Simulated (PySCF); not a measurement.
# C5H12InN: what the fields show

```
atom    x (Å)    y (Å)    z (Å)
  In   0.0211   0.0401  -1.3087
   N  -0.0147  -0.0195   1.1774
   C  -0.0366  -0.0634   2.3298
   C  -0.0686  -0.1170   3.7773
   H   0.7467   0.4921   4.1931
   H   0.0518  -1.1557   4.1164
   H  -1.0291   0.2710   4.1450
   C   2.1981   0.0723  -1.4641
   H   2.5066   0.1743  -2.5168
   H   2.6388  -0.8573  -1.0728
   H   2.6209   0.9229  -0.9076
   C  -1.0909   1.9107  -1.4756
   H  -1.1490   2.2305  -2.5283
   H  -0.5986   2.7155  -0.9083
   H  -2.1197   1.7962  -1.1015
   C  -1.0416  -1.8505  -1.5541
   H  -2.0416  -1.8047  -1.0962
   H  -0.4838  -2.6823  -1.0970
   H  -1.1724  -2.0819  -2.6233
```

Geometry: PBE0-D3(BJ)/def2-SVP; core potentials replace the inner electrons of In.

All numbers below come from PBE0/def2-SVPD, SCF density, gas phase, scalar-relativistic core potentials on the heavy atoms (PySCF).

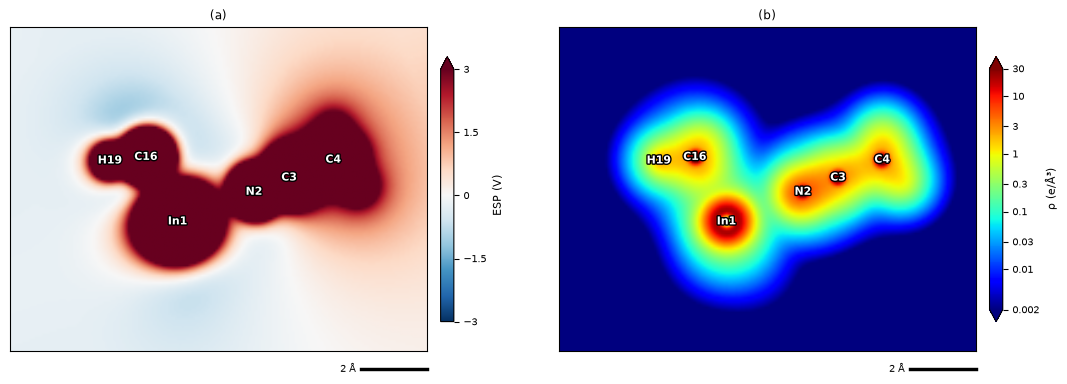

Figure 1. (a) molecular electrostatic potential; (b) electron density on the plane of atoms N2, In1 and C16.

Question: Read the bonding off the picture.

Answer: Atoms in the plane: In, N, C and H. C–N (1.15 Å): ρ at the midpoint is about 3.5 e/Å³. C–C (1.45 Å): the density is about 1.8 e/Å³ at the midpoint. C–In (2.18 Å): ρ is about 0.62 e/Å³ halfway. In–N (2.49 Å): the density is about 0.23 e/Å³ at the midpoint. C–H (1.10 Å): ρ at the midpoint is about 1.8 e/Å³. In this plane, outside the dense part of the molecule, the potential is most negative (−1.0 V) near C16.

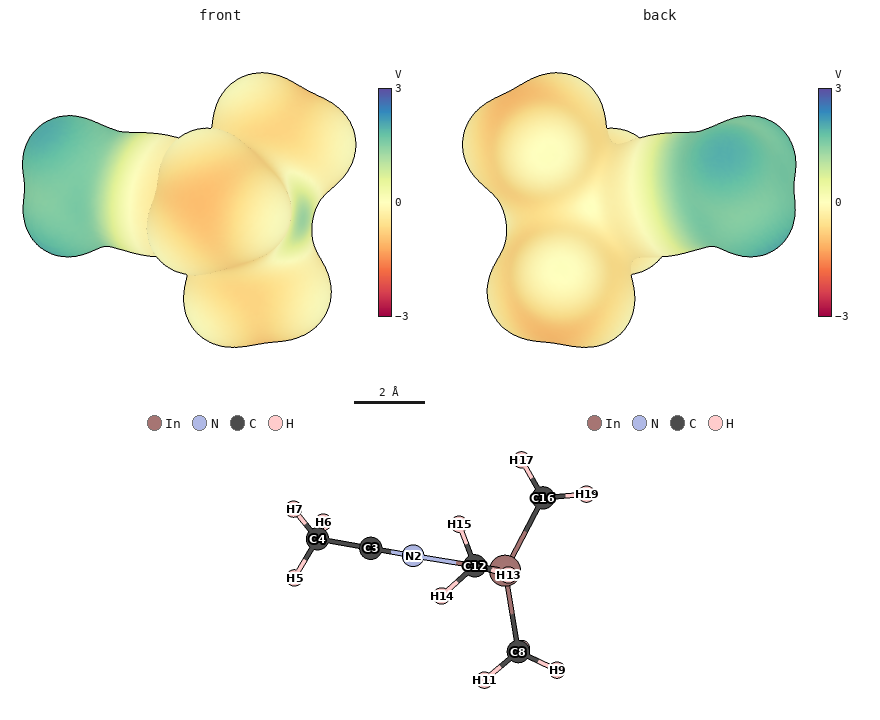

Figure 2. The electrostatic potential painted on the density surface at 0.002 e/bohr³, seen from the front and from behind; the colour scale runs from red (negative) to blue (positive). The bare structure is drawn below in the same view.

Question: Describe the electrostatic potential map.

Answer: The most negative region (about −1.0 V) lies over C8, C12 and C16, the most positive (about +2.0 V) over H5, H6 and H7.

Question: What dipole moment does the calculation give?

Answer: Its dipole moment is 6.79 D.

Cost: the TDDFT PBE0/def2-SVPD run behind this (19 atoms in its input) took 72 s of wall time on one thread of Arm Neoverse V1, with a peak memory of 1.1 GiB. The host was shared with other jobs.
